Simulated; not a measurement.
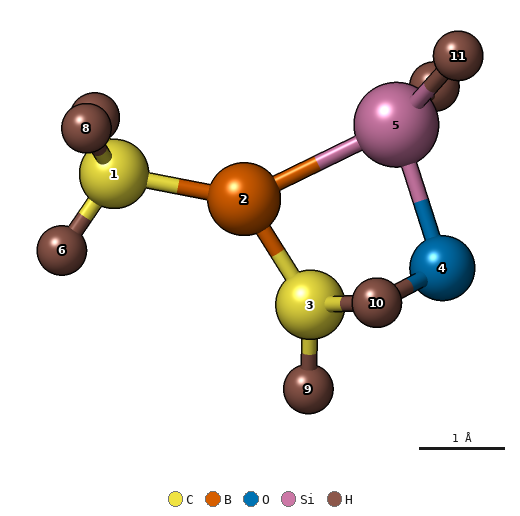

Figure 1. The input geometry (ball-and-stick view, seen at an oblique angle; atoms are numbered from 1 in the order of the input). Bond lengths as drawn: B–C 1.48 to 1.56 Å, B–Si 2.00 Å, C–H 1.09 to 1.29 Å, H–O 1.18 Å, H–Si 1.49 to 1.50 Å and O–Si 1.78 Å.

**Molecular dynamics of C2H7BOSi (part 1 of 4)**

System: C2H7BOSi.
Method: RKS PBE0-D4/def2-SVP.

It belongs to a series of runs on one base structure; here: dynamics from the highest image of the converged band. Figures and captions count atoms from 1; the log counts them from 0 in places.

**The input**
```yaml
crystal:
  periodic: [false, false, false]
  atoms:
    - { symbol: C, position_ang: [-1.33755, 0.134239, 1.412941] }
    - { symbol: B, position_ang: [-0.218752, 0.013799, 0.32552] }
    - { symbol: C, position_ang: [0.927455, -0.911203, 0.165337] }
    - { symbol: O, position_ang: [1.713957, -0.403994, -1.173095] }
    - { symbol: Si, position_ang: [0.317191, 0.654661, -1.493175] }
    - { symbol: H, position_ang: [-1.212151, -0.571052, 2.248428] }
    - { symbol: H, position_ang: [-2.324013, -0.055496, 0.955546] }
    - { symbol: H, position_ang: [-1.387125, 1.155145, 1.825686] }
    - { symbol: H, position_ang: [1.282135, -1.912892, 0.4181] }
    - { symbol: H, position_ang: [1.916296, -0.11289, -0.044079] }
    - { symbol: H, position_ang: [0.795217, 1.982722, -1.993379] }
    - { symbol: H, position_ang: [-0.395659, -0.028438, -2.61393] }
basis:
  gaussian: { orbitals: def2-SVP }
hamiltonian:
  xc: pbe0
  dispersion: d4
md:
  timestep: 0.5
  n_steps: 200
  ensemble: nve
  temperature: 300.0
  initial_velocities: maxwell_boltzmann
  seed: 9808
```

Hardware: 2 threads of AMD EPYC (Zen 5), 16 GiB of memory available, shared host.

Run as:
```bash
dft run input.yaml --threads 2 --pin off --max-ram 3072MiB --backend cpu --events-out ev --progress --plain --runs-dir out
```

**Log**
```
Engine: dft, x86_64-unknown-linux-gnu
Functional definition: PBE0
  parameter a = 0.25
  parameter kappa = 0.804
  parameter beta = 0.06672455060314922
  exchange = (1 - a)*pbe_x(kappa = kappa, mu = beta*pi^2/3) + a*exact_x
  correlation = pbe_c(beta = beta)
1192 factors; integrals over basis functions are off by at most 5.3e-4 eV
mean field evaluation 1: about -12764.6318 eV, gradient 5.1e1 eV
mean field evaluation 2: about -12762.6012 eV, gradient 5.8e1 eV
mean field evaluation 4: about -12770.9390 eV, gradient 4.5e0 eV
mean field evaluation 8: about -12771.0079 eV, gradient 8.9e-2 eV
mean field evaluation 16: about -12771.0079 eV, gradient 7.1e-5 eV
mean field -12771.00793393 eV, -469.3258850719 hartree, gradient 7.1e-5 eV, S^2 0.000000; 0 other end points of the search recorded, 0 dependent functions left out
the calculation of the forces begins
reference -12771.00796269 eV, -469.3258861287 hartree; 23, 23 occupied and 86, 86 virtual orbitals, 1192 factors
md step     0: t =     0.00 fs  T =   300.0 K  F+E_penalty+E_count = -12771.20704163 eV  E_kin = 0.387780 eV  conserved = -12770.81926163 eV  (25 SCF iters)
these checks for a lower state are left out or cut short: starts, cluster_reference, orbital_swaps, neighbouring_geometries, increment
1192 factors; integrals over basis functions are off by at most 5.3e-4 eV
mean field -12770.99777008 eV, -469.3255115574 hartree, gradient 7.8e-6 eV, S^2 0.000000; 0 other end points of the search recorded, 0 dependent functions left out
the calculation of the forces begins
reference -12770.99779880 eV, -469.3255126125 hartree; 23, 23 occupied and 86, 86 virtual orbitals, 1192 factors
md step     1: t =     0.50 fs  T =   292.2 K  F+E_penalty+E_count = -12771.19678016 eV  E_kin = 0.377755 eV  conserved = -12770.81902497 eV  (33 SCF iters, 3 dispersion substeps)
[... from here on the SCF iterations and repeated set-up lines of each step are left out, up to the last step ...]
md step     2: t =     1.00 fs  T =   271.4 K  F+E_penalty+E_count = -12771.16934601 eV  E_kin = 0.350830 eV  conserved = -12770.81851572 eV  (33 SCF iters, 3 dispersion substeps)
md step     3: t =     1.50 fs  T =   243.5 K  F+E_penalty+E_count = -12771.13258799 eV  E_kin = 0.314691 eV  conserved = -12770.81789663 eV  (32 SCF iters, 3 dispersion substeps)
md step     4: t =     2.00 fs  T =   215.7 K  F+E_penalty+E_count = -12771.09618728 eV  E_kin = 0.278852 eV  conserved = -12770.81733530 eV  (32 SCF iters, 3 dispersion substeps)
md step     5: t =     2.50 fs  T =   195.0 K  F+E_penalty+E_count = -12771.06899865 eV  E_kin = 0.252034 eV  conserved = -12770.81696489 eV  (33 SCF iters, 3 dispersion substeps)
md step     6: t =     3.00 fs  T =   185.7 K  F+E_penalty+E_count = -12771.05692023 eV  E_kin = 0.240066 eV  conserved = -12770.81685471 eV  (32 SCF iters, 3 dispersion substeps)
md step     7: t =     3.50 fs  T =   189.4 K  F+E_penalty+E_count = -12771.06177606 eV  E_kin = 0.244777 eV  conserved = -12770.81699916 eV  (32 SCF iters, 3 dispersion substeps)
md step     8: t =     4.00 fs  T =   204.3 K  F+E_penalty+E_count = -12771.08138466 eV  E_kin = 0.264053 eV  conserved = -12770.81733155 eV  (32 SCF iters, 3 dispersion substeps)
md step     9: t =     4.50 fs  T =   226.6 K  F+E_penalty+E_count = -12771.11060632 eV  E_kin = 0.292854 eV  conserved = -12770.81775254 eV  (32 SCF iters, 3 dispersion substeps)
md step    10: t =     5.00 fs  T =   251.3 K  F+E_penalty+E_count = -12771.14295369 eV  E_kin = 0.324802 eV  conserved = -12770.81815150 eV  (32 SCF iters, 3 dispersion substeps)
md step    11: t =     5.50 fs  T =   273.9 K  F+E_penalty+E_count = -12771.17241984 eV  E_kin = 0.354004 eV  conserved = -12770.81841609 eV  (32 SCF iters, 3 dispersion substeps)
md step    12: t =     6.00 fs  T =   291.6 K  F+E_penalty+E_count = -12771.19532547 eV  E_kin = 0.376881 eV  conserved = -12770.81844489 eV  (33 SCF iters, 3 dispersion substeps)
md step    13: t =     6.50 fs  T =   304.6 K  F+E_penalty+E_count = -12771.21192526 eV  E_kin = 0.393742 eV  conserved = -12770.81818317 eV  (33 SCF iters, 3 dispersion substeps)
md step    14: t =     7.00 fs  T =   316.7 K  F+E_penalty+E_count = -12771.22710016 eV  E_kin = 0.409417 eV  conserved = -12770.81768335 eV  (33 SCF iters, 3 dispersion substeps)
md step    15: t =     7.50 fs  T =   334.1 K  F+E_penalty+E_count = -12771.24902259 eV  E_kin = 0.431887 eV  conserved = -12770.81713536 eV  (27 SCF iters, 3 dispersion substeps)
md step    16: t =     8.00 fs  T =   363.0 K  F+E_penalty+E_count = -12771.28595971 eV  E_kin = 0.469168 eV  conserved = -12770.81679159 eV  (32 SCF iters, 3 dispersion substeps)
md step    17: t =     8.50 fs  T =   407.2 K  F+E_penalty+E_count = -12771.34323366 eV  E_kin = 0.526382 eV  conserved = -12770.81685170 eV  (32 SCF iters, 3 dispersion substeps)
md step    18: t =     9.00 fs  T =   466.5 K  F+E_penalty+E_count = -12771.42039158 eV  E_kin = 0.603047 eV  conserved = -12770.81734454 eV  (32 SCF iters, 3 dispersion substeps)
md step    19: t =     9.50 fs  T =   535.5 K  F+E_penalty+E_count = -12771.51025096 eV  E_kin = 0.692150 eV  conserved = -12770.81810071 eV  (32 SCF iters, 3 dispersion substeps)
md step    20: t =    10.00 fs  T =   605.4 K  F+E_penalty+E_count = -12771.60137509 eV  E_kin = 0.782513 eV  conserved = -12770.81886208 eV  (32 SCF iters, 3 dispersion substeps)
md step    21: t =    10.50 fs  T =   667.5 K  F+E_penalty+E_count = -12771.68217227 eV  E_kin = 0.862761 eV  conserved = -12770.81941159 eV  (32 SCF iters, 3 dispersion substeps)
md step    22: t =    11.00 fs  T =   715.4 K  F+E_penalty+E_count = -12771.74442242 eV  E_kin = 0.924783 eV  conserved = -12770.81963910 eV  (32 SCF iters, 3 dispersion substeps)
md step    23: t =    11.50 fs  T =   747.0 K  F+E_penalty+E_count = -12771.78511762 eV  E_kin = 0.965569 eV  conserved = -12770.81954847 eV  (32 SCF iters, 3 dispersion substeps)
md step    24: t =    12.00 fs  T =   763.7 K  F+E_penalty+E_count = -12771.80644249 eV  E_kin = 0.987207 eV  conserved = -12770.81923513 eV  (32 SCF iters, 3 dispersion substeps)
md step    25: t =    12.50 fs  T =   770.1 K  F+E_penalty+E_count = -12771.81423554 eV  E_kin = 0.995389 eV  conserved = -12770.81884694 eV  (32 SCF iters, 3 dispersion substeps)
md step    26: t =    13.00 fs  T =   771.3 K  F+E_penalty+E_count = -12771.81556649 eV  E_kin = 0.997030 eV  conserved = -12770.81853681 eV  (32 SCF iters, 3 dispersion substeps)
md step    27: t =    13.50 fs  T =   771.9 K  F+E_penalty+E_count = -12771.81622835 eV  E_kin = 0.997817 eV  conserved = -12770.81841129 eV  (31 SCF iters, 3 dispersion substeps)
md step    28: t =    14.00 fs  T =   774.0 K  F+E_penalty+E_count = -12771.81896012 eV  E_kin = 1.000459 eV  conserved = -12770.81850068 eV  (32 SCF iters, 3 dispersion substeps)
md step    29: t =    14.50 fs  T =   776.8 K  F+E_penalty+E_count = -12771.82288326 eV  E_kin = 1.004120 eV  conserved = -12770.81876281 eV  (32 SCF iters, 3 dispersion substeps)
md step    30: t =    15.00 fs  T =   777.5 K  F+E_penalty+E_count = -12771.82408731 eV  E_kin = 1.004971 eV  conserved = -12770.81911655 eV  (31 SCF iters, 3 dispersion substeps)
md step    31: t =    15.50 fs  T =   771.7 K  F+E_penalty+E_count = -12771.81691560 eV  E_kin = 0.997449 eV  conserved = -12770.81946631 eV  (31 SCF iters, 3 dispersion substeps)
md step    32: t =    16.00 fs  T =   754.9 K  F+E_penalty+E_count = -12771.79554277 eV  E_kin = 0.975831 eV  conserved = -12770.81971198 eV  (28 SCF iters, 3 dispersion substeps)
md step    33: t =    16.50 fs  T =   724.0 K  F+E_penalty+E_count = -12771.75563876 eV  E_kin = 0.935885 eV  conserved = -12770.81975404 eV  (31 SCF iters, 3 dispersion substeps)
md step    34: t =    17.00 fs  T =   678.1 K  F+E_penalty+E_count = -12771.69600479 eV  E_kin = 0.876497 eV  conserved = -12770.81950794 eV  (30 SCF iters, 3 dispersion substeps)
md step    35: t =    17.50 fs  T =   619.6 K  F+E_penalty+E_count = -12771.61988027 eV  E_kin = 0.800928 eV  conserved = -12770.81895207 eV  (30 SCF iters, 3 dispersion substeps)
md step    36: t =    18.00 fs  T =   554.7 K  F+E_penalty+E_count = -12771.53520676 eV  E_kin = 0.717023 eV  conserved = -12770.81818392 eV  (30 SCF iters, 3 dispersion substeps)
md step    37: t =    18.50 fs  T =   491.7 K  F+E_penalty+E_count = -12771.45304865 eV  E_kin = 0.635614 eV  conserved = -12770.81743447 eV  (30 SCF iters, 3 dispersion substeps)
md step    38: t =    19.00 fs  T =   438.7 K  F+E_penalty+E_count = -12771.38407118 eV  E_kin = 0.567088 eV  conserved = -12770.81698282 eV  (30 SCF iters, 3 dispersion substeps)
md step    39: t =    19.50 fs  T =   400.3 K  F+E_penalty+E_count = -12771.33439455 eV  E_kin = 0.517395 eV  conserved = -12770.81699973 eV  (30 SCF iters, 3 dispersion substeps)
md step    40: t =    20.00 fs  T =   375.7 K  F+E_penalty+E_count = -12771.30310880 eV  E_kin = 0.485673 eV  conserved = -12770.81743588 eV  (31 SCF iters, 3 dispersion substeps)
md step    41: t =    20.50 fs  T =   359.7 K  F+E_penalty+E_count = -12771.28305533 eV  E_kin = 0.465006 eV  conserved = -12770.81804965 eV  (31 SCF iters, 3 dispersion substeps)
md step    42: t =    21.00 fs  T =   345.0 K  F+E_penalty+E_count = -12771.26446814 eV  E_kin = 0.445921 eV  conserved = -12770.81854742 eV  (31 SCF iters, 3 dispersion substeps)
md step    43: t =    21.50 fs  T =   325.5 K  F+E_penalty+E_count = -12771.23942974 eV  E_kin = 0.420704 eV  conserved = -12770.81872561 eV  (31 SCF iters, 3 dispersion substeps)
md step    44: t =    22.00 fs  T =   299.0 K  F+E_penalty+E_count = -12771.20501604 eV  E_kin = 0.386479 eV  conserved = -12770.81853672 eV  (31 SCF iters, 3 dispersion substeps)
md step    45: t =    22.50 fs  T =   267.7 K  F+E_penalty+E_count = -12771.16407140 eV  E_kin = 0.345995 eV  conserved = -12770.81807651 eV  (31 SCF iters, 3 dispersion substeps)
md step    46: t =    23.00 fs  T =   236.9 K  F+E_penalty+E_count = -12771.12374190 eV  E_kin = 0.306215 eV  conserved = -12770.81752694 eV  (31 SCF iters, 3 dispersion substeps)
md step    47: t =    23.50 fs  T =   213.2 K  F+E_penalty+E_count = -12771.09264824 eV  E_kin = 0.275570 eV  conserved = -12770.81707857 eV  (31 SCF iters, 3 dispersion substeps)
md step    48: t =    24.00 fs  T =   201.9 K  F+E_penalty+E_count = -12771.07789641 eV  E_kin = 0.261036 eV  conserved = -12770.81686072 eV  (32 SCF iters, 3 dispersion substeps)
md step    49: t =    24.50 fs  T =   205.9 K  F+E_penalty+E_count = -12771.08300796 eV  E_kin = 0.266100 eV  conserved = -12770.81690763 eV  (33 SCF iters, 3 dispersion substeps)
md step    50: t =    25.00 fs  T =   224.5 K  F+E_penalty+E_count = -12771.10731995 eV  E_kin = 0.290151 eV  conserved = -12770.81716859 eV  (32 SCF iters, 3 dispersion substeps)
md step    51: t =    25.50 fs  T =   254.7 K  F+E_penalty+E_count = -12771.14671348 eV  E_kin = 0.329163 eV  conserved = -12770.81755052 eV  (29 SCF iters, 3 dispersion substeps)
md step    52: t =    26.00 fs  T =   291.7 K  F+E_penalty+E_count = -12771.19506511 eV  E_kin = 0.377109 eV  conserved = -12770.81795646 eV  (32 SCF iters, 3 dispersion substeps)
md step    53: t =    26.50 fs  T =   330.8 K  F+E_penalty+E_count = -12771.24583248 eV  E_kin = 0.427531 eV  conserved = -12770.81830183 eV  (32 SCF iters, 3 dispersion substeps)
md step    54: t =    27.00 fs  T =   367.5 K  F+E_penalty+E_count = -12771.29348409 eV  E_kin = 0.474969 eV  conserved = -12770.81851491 eV  (32 SCF iters, 3 dispersion substeps)
md step    55: t =    27.50 fs  T =   399.3 K  F+E_penalty+E_count = -12771.33470247 eV  E_kin = 0.516160 eV  conserved = -12770.81854257 eV  (30 SCF iters, 3 dispersion substeps)
md step    56: t =    28.00 fs  T =   426.2 K  F+E_penalty+E_count = -12771.36923125 eV  E_kin = 0.550857 eV  conserved = -12770.81837404 eV  (31 SCF iters, 3 dispersion substeps)
md step    57: t =    28.50 fs  T =   450.2 K  F+E_penalty+E_count = -12771.39999234 eV  E_kin = 0.581917 eV  conserved = -12770.81807518 eV  (31 SCF iters, 3 dispersion substeps)
md step    58: t =    29.00 fs  T =   475.2 K  F+E_penalty+E_count = -12771.43198323 eV  E_kin = 0.614183 eV  conserved = -12770.81780016 eV  (31 SCF iters, 3 dispersion substeps)
md step    59: t =    29.50 fs  T =   504.5 K  F+E_penalty+E_count = -12771.46985098 eV  E_kin = 0.652110 eV  conserved = -12770.81774079 eV  (31 SCF iters, 3 dispersion substeps)
md step    60: t =    30.00 fs  T =   539.2 K  F+E_penalty+E_count = -12771.51497749 eV  E_kin = 0.696966 eV  conserved = -12770.81801102 eV  (31 SCF iters, 3 dispersion substeps)
md step    61: t =    30.50 fs  T =   576.5 K  F+E_penalty+E_count = -12771.56375617 eV  E_kin = 0.745200 eV  conserved = -12770.81855623 eV  (31 SCF iters, 3 dispersion substeps)
md step    62: t =    31.00 fs  T =   610.6 K  F+E_penalty+E_count = -12771.60838971 eV  E_kin = 0.789223 eV  conserved = -12770.81916625 eV  (31 SCF iters, 3 dispersion substeps)
md step    63: t =    31.50 fs  T =   634.7 K  F+E_penalty+E_count = -12771.63998817 eV  E_kin = 0.820391 eV  conserved = -12770.81959751 eV  (31 SCF iters, 3 dispersion substeps)
md step    64: t =    32.00 fs  T =   644.1 K  F+E_penalty+E_count = -12771.65223396 eV  E_kin = 0.832538 eV  conserved = -12770.81969592 eV  (31 SCF iters, 3 dispersion substeps)
md step    65: t =    32.50 fs  T =   637.7 K  F+E_penalty+E_count = -12771.64374589 eV  E_kin = 0.824292 eV  conserved = -12770.81945362 eV  (30 SCF iters, 3 dispersion substeps)
md step    66: t =    33.00 fs  T =   618.3 K  F+E_penalty+E_count = -12771.61824650 eV  E_kin = 0.799257 eV  conserved = -12770.81898940 eV  (31 SCF iters, 3 dispersion substeps)
md step    67: t =    33.50 fs  T =   591.3 K  F+E_penalty+E_count = -12771.58278425 eV  E_kin = 0.764300 eV  conserved = -12770.81848459 eV  (31 SCF iters, 3 dispersion substeps)
md step    68: t =    34.00 fs  T =   562.3 K  F+E_penalty+E_count = -12771.54496887 eV  E_kin = 0.726863 eV  conserved = -12770.81810627 eV  (31 SCF iters, 3 dispersion substeps)
md step    69: t =    34.50 fs  T =   535.7 K  F+E_penalty+E_count = -12771.51041474 eV  E_kin = 0.692474 eV  conserved = -12770.81794113 eV  (31 SCF iters, 3 dispersion substeps)
md step    70: t =    35.00 fs  T =   513.3 K  F+E_penalty+E_count = -12771.48140768 eV  E_kin = 0.663437 eV  conserved = -12770.81797073 eV  (28 SCF iters, 3 dispersion substeps)
md step    71: t =    35.50 fs  T =   494.4 K  F+E_penalty+E_count = -12771.45717615 eV  E_kin = 0.639073 eV  conserved = -12770.81810293 eV  (32 SCF iters, 3 dispersion substeps)
md step    72: t =    36.00 fs  T =   477.4 K  F+E_penalty+E_count = -12771.43529744 eV  E_kin = 0.617057 eV  conserved = -12770.81824079 eV  (32 SCF iters, 3 dispersion substeps)
md step    73: t =    36.50 fs  T =   460.2 K  F+E_penalty+E_count = -12771.41322003 eV  E_kin = 0.594881 eV  conserved = -12770.81833916 eV  (31 SCF iters, 3 dispersion substeps)
md step    74: t =    37.00 fs  T =   441.5 K  F+E_penalty+E_count = -12771.38904878 eV  E_kin = 0.570640 eV  conserved = -12770.81840873 eV  (30 SCF iters, 3 dispersion substeps)
md step    75: t =    37.50 fs  T =   420.1 K  F+E_penalty+E_count = -12771.36150885 eV  E_kin = 0.543042 eV  conserved = -12770.81846699 eV  (30 SCF iters, 3 dispersion substeps)
md step    76: t =    38.00 fs  T =   395.6 K  F+E_penalty+E_count = -12771.32978125 eV  E_kin = 0.511300 eV  conserved = -12770.81848100 eV  (30 SCF iters, 3 dispersion substeps)
md step    77: t =    38.50 fs  T =   368.0 K  F+E_penalty+E_count = -12771.29400260 eV  E_kin = 0.475637 eV  conserved = -12770.81836520 eV  (30 SCF iters, 3 dispersion substeps)
md step    78: t =    39.00 fs  T =   339.2 K  F+E_penalty+E_count = -12771.25644296 eV  E_kin = 0.438390 eV  conserved = -12770.81805262 eV  (30 SCF iters, 3 dispersion substeps)
md step    79: t =    39.50 fs  T =   313.1 K  F+E_penalty+E_count = -12771.22235669 eV  E_kin = 0.404773 eV  conserved = -12770.81758364 eV  (31 SCF iters, 3 dispersion substeps)
md step    80: t =    40.00 fs  T =   295.6 K  F+E_penalty+E_count = -12771.19924826 eV  E_kin = 0.382120 eV  conserved = -12770.81712818 eV  (31 SCF iters, 3 dispersion substeps)
md step    81: t =    40.50 fs  T =   291.9 K  F+E_penalty+E_count = -12771.19424894 eV  E_kin = 0.377343 eV  conserved = -12770.81690600 eV  (31 SCF iters, 3 dispersion substeps)
md step    82: t =    41.00 fs  T =   304.6 K  F+E_penalty+E_count = -12771.21082033 eV  E_kin = 0.393773 eV  conserved = -12770.81704743 eV  (31 SCF iters, 3 dispersion substeps)
md step    83: t =    41.50 fs  T =   332.1 K  F+E_penalty+E_count = -12771.24682074 eV  E_kin = 0.429316 eV  conserved = -12770.81750461 eV  (31 SCF iters, 3 dispersion substeps)
md step    84: t =    42.00 fs  T =   369.1 K  F+E_penalty+E_count = -12771.29523032 eV  E_kin = 0.477149 eV  conserved = -12770.81808134 eV  (30 SCF iters, 3 dispersion substeps)
md step    85: t =    42.50 fs  T =   408.9 K  F+E_penalty+E_count = -12771.34711994 eV  E_kin = 0.528575 eV  conserved = -12770.81854512 eV  (30 SCF iters, 3 dispersion substeps)
md step    86: t =    43.00 fs  T =   446.0 K  F+E_penalty+E_count = -12771.39520947 eV  E_kin = 0.576471 eV  conserved = -12770.81873823 eV  (30 SCF iters, 3 dispersion substeps)
md step    87: t =    43.50 fs  T =   477.9 K  F+E_penalty+E_count = -12771.43632774 eV  E_kin = 0.617695 eV  conserved = -12770.81863268 eV  (30 SCF iters, 3 dispersion substeps)
md step    88: t =    44.00 fs  T =   505.6 K  F+E_penalty+E_count = -12771.47187829 eV  E_kin = 0.653548 eV  conserved = -12770.81833014 eV  (30 SCF iters, 3 dispersion substeps)
md step    89: t =    44.50 fs  T =   532.5 K  F+E_penalty+E_count = -12771.50631050 eV  E_kin = 0.688300 eV  conserved = -12770.81801094 eV  (27 SCF iters, 3 dispersion substeps)
md step    90: t =    45.00 fs  T =   562.1 K  F+E_penalty+E_count = -12771.54436975 eV  E_kin = 0.726517 eV  conserved = -12770.81785306 eV  (30 SCF iters, 3 dispersion substeps)
md step    91: t =    45.50 fs  T =   596.0 K  F+E_penalty+E_count = -12771.58839888 eV  E_kin = 0.770451 eV  conserved = -12770.81794757 eV  (30 SCF iters, 3 dispersion substeps)
md step    92: t =    46.00 fs  T =   633.4 K  F+E_penalty+E_count = -12771.63696150 eV  E_kin = 0.818700 eV  conserved = -12770.81826167 eV  (30 SCF iters, 3 dispersion substeps)
md step    93: t =    46.50 fs  T =   670.5 K  F+E_penalty+E_count = -12771.68533843 eV  E_kin = 0.866666 eV  conserved = -12770.81867212 eV  (30 SCF iters, 3 dispersion substeps)
md step    94: t =    47.00 fs  T =   702.7 K  F+E_penalty+E_count = -12771.72740045 eV  E_kin = 0.908362 eV  conserved = -12770.81903851 eV  (30 SCF iters, 3 dispersion substeps)
md step    95: t =    47.50 fs  T =   726.0 K  F+E_penalty+E_count = -12771.75774194 eV  E_kin = 0.938473 eV  conserved = -12770.81926917 eV  (30 SCF iters, 3 dispersion substeps)
md step    96: t =    48.00 fs  T =   737.9 K  F+E_penalty+E_count = -12771.77312872 eV  E_kin = 0.953798 eV  conserved = -12770.81933092 eV  (30 SCF iters, 3 dispersion substeps)
md step    97: t =    48.50 fs  T =   737.9 K  F+E_penalty+E_count = -12771.77304757 eV  E_kin = 0.953821 eV  conserved = -12770.81922622 eV  (30 SCF iters, 3 dispersion substeps)
```

Timing: the PBE0-D4/def2-SVP dynamics run behind this (12 atoms in its input) took 3.5 min on 2 threads of AMD EPYC 9R45 (Zen 5). The machine was shared, so the time is rough. The program was a development build.
